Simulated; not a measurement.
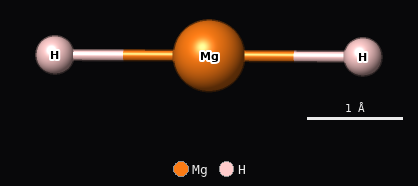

*The input geometry (ball-and-stick view, seen on its broad side). Sticks mark near contacts.*

Run report: MgH₂, geometry relaxation

System: MgH₂.
Method: RKS r2SCAN-D4/def2-TZVP.

Input:
```yaml
crystal:
  periodic: [false, false, false]
  atoms:
    - { symbol: Mg, position_ang: [0.00085, 0.00048, 0.00096] }
    - { symbol: H, position_ang: [-0.01773, -0.0217, 1.63072] }
    - { symbol: H, position_ang: [0.01688, 0.02122, -1.63168] }
basis:
  gaussian: { orbitals: def2-TZVP }
hamiltonian:
  xc: r2scan
  dispersion: d4
output:
  forces: true
relax:
  f_tol: 0.003
  max_steps: 120
```

Run as:
```bash
dft run input.yaml --threads 1 --pin off --max-ram 2560MiB --backend cpu --events-out ev --progress --plain --runs-dir out
```

The program's output:
```
The last accepted step is kept in [file] (removed where the run ends without a failure and the disk answers)
Engine: dft, aarch64-unknown-linux-gnu
Functional definition: r2SCAN
  parameter k0 = 0.174
  parameter k1 = 0.065
  parameter a1 = 4.9479
  exchange = r2scan_x(k0 = k0, k1 = k1, a1 = a1)
  correlation = r2scan_c
376 factors; their error is unknown
mean field evaluation 1: about -5473.9013 eV, gradient 1.5e1 eV
mean field evaluation 2: about -5474.6569 eV, gradient 8.4e0 eV
mean field evaluation 4: about -5474.9702 eV, gradient 9.7e-2 eV
mean field evaluation 8: about -5474.9642 eV, gradient 1.7e-3 eV
mean field -5474.96423744 eV, -201.2012246617 hartree, gradient 4.6e-6 eV, S^2 0.000000; 0 other end points of the search recorded, 0 dependent functions left out
the calculation of the forces begins
reference -5474.96425270 eV, -201.2012252227 hartree; 7, 7 occupied and 37, 37 virtual orbitals, 376 factors
relax step   1: F+E_penalty+E_count = -5474.97168617 eV  Δ(F+E_penalty+E_count) = +0.000e0 eV  max|allowed force component| = 8.321e-1 eV/Å  Δτ_max = 0.0000 Å  (23 SCF iters, accepted)
these checks for a lower state are left out or cut short: starts, cluster_reference, orbital_swaps, neighbouring_geometries, increment
376 factors; their error is unknown
mean field evaluation 16: about -5475.0215 eV, gradient 1.7e-2 eV
mean field -5475.02145827 eV, -201.2033274885 hartree, gradient 2.7e-5 eV, S^2 0.000000; 0 other end points of the search recorded, 0 dependent functions left out
the calculation of the forces begins
reference -5475.02147346 eV, -201.2033280467 hartree; 7, 7 occupied and 37, 37 virtual orbitals, 376 factors
relax step   2: F+E_penalty+E_count = -5475.02856430 eV  Δ(F+E_penalty+E_count) = -5.688e-2 eV  max|allowed force component| = 1.175e-1 eV/Å  Δτ_max = 0.0634 Å  (22 SCF iters, accepted)
these checks for a lower state are left out or cut short: starts, cluster_reference, orbital_swaps, neighbouring_geometries, increment
376 factors; their error is unknown
mean field -5475.02280989 eV, -201.2033771596 hartree, gradient 2.6e-5 eV, S^2 0.000000; 0 other end points of the search recorded, 0 dependent functions left out
the calculation of the forces begins
reference -5475.02282506 eV, -201.2033777171 hartree; 7, 7 occupied and 37, 37 virtual orbitals, 376 factors
relax step   3: F+E_penalty+E_count = -5475.02986051 eV  Δ(F+E_penalty+E_count) = -1.296e-3 eV  max|allowed force component| = 2.523e-3 eV/Å  Δτ_max = 0.0120 Å  (23 SCF iters, accepted)
376 factors; their error is unknown
mean field evaluation 32: about -5475.0288 eV, gradient 1.1e-1 eV
```

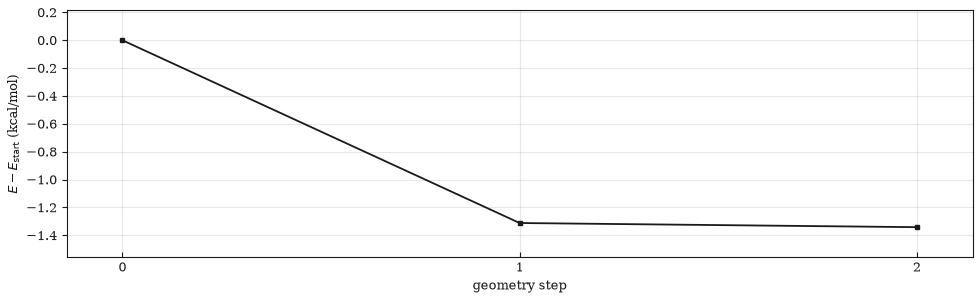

*Progress of the relaxation, step by step (the first geometry is step 0 here and step 1 in the log).*

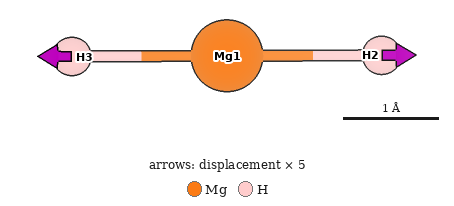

*The starting structure with the displacements as pink arrows, magnified 5 times (ball-and-stick view, seen at a tilt). The two geometries are laid on each other by the best rigid fit.*

The largest move after the best rigid fit is that of H2, 0.075 Å. Largest moves by element: H 0.075 Å, Mg 0.001 Å. Among the contacts that change: Mg1–H2 1.630 → 1.706 Å. After 2 geometry steps the energy has fallen by 1.34 kcal/mol. The largest force component goes from 0.83 to 0.0025 eV/Å. (Atoms are counted from 1 in the order of the input.)

```
mean field -5475.02280989 eV, -201.2033771596 hartree, gradient 2.6e-5 eV, S^2 0.000000; 1 other end points of the search recorded, 0 dependent functions left out
the calculation of the forces begins
reference -5475.02282506 eV, -201.2033777171 hartree; 7, 7 occupied and 37, 37 virtual orbitals, 376 factors
Total energy: -5475.02987568 eV, -201.2036368227 hartree
Atom 0 at     0.000023     0.000013    -0.000000 Å, force    -0.000048    -0.000027     0.000012 eV/Å
Atom 1 at    -0.018111    -0.022452     1.706080 Å, force     0.000051     0.000047    -0.002523 eV/Å
Atom 2 at     0.018088     0.022439    -1.706080 Å, force    -0.000003    -0.000019     0.002511 eV/Å
Dipole moment:     0.000033     0.000019    -0.000000 e Å
```

Trajectory as extended XYZ (Å, eV, eV/Å), 3 frames, from step=1 to step=3:
```
3
Properties=species:S:1:pos:R:3:forces:R:3 step=1 energy=-5474.97169
Mg    0.0008    0.0005    0.0010   -0.0004   0.0000  -0.0339
H    -0.0177   -0.0217    1.6307   -0.0085  -0.0107   0.8321
H     0.0169    0.0212   -1.6317    0.0088   0.0107  -0.7982
3
Properties=species:S:1:pos:R:3:forces:R:3 step=2 energy=-5475.02856
Mg    0.0003    0.0002    0.0003   -0.0005  -0.0002  -0.0097
H    -0.0181   -0.0224    1.6941   -0.0009  -0.0014   0.1175
H     0.0178    0.0222   -1.6944    0.0015   0.0016  -0.1078
3
Properties=species:S:1:pos:R:3:forces:R:3 step=3 energy=-5475.02986
Mg    0.0000    0.0000    0.0000    0.0000   0.0000   0.0000
H    -0.0181   -0.0225    1.7061    0.0001   0.0000  -0.0025
H     0.0181    0.0224   -1.7061    0.0000   0.0000   0.0025
```

Summary:

- outcome: converged
- total energy: −5475.0299 eV
- mean-field energy: −5475.0228 eV
- largest force (length of the vector) at the end: 0.003 eV/Å
- hardware: 1 thread of Arm Neoverse V1, 24 GiB of memory available, shared host
- wall time: 3.6 s
- peak memory: 0.097 GiB
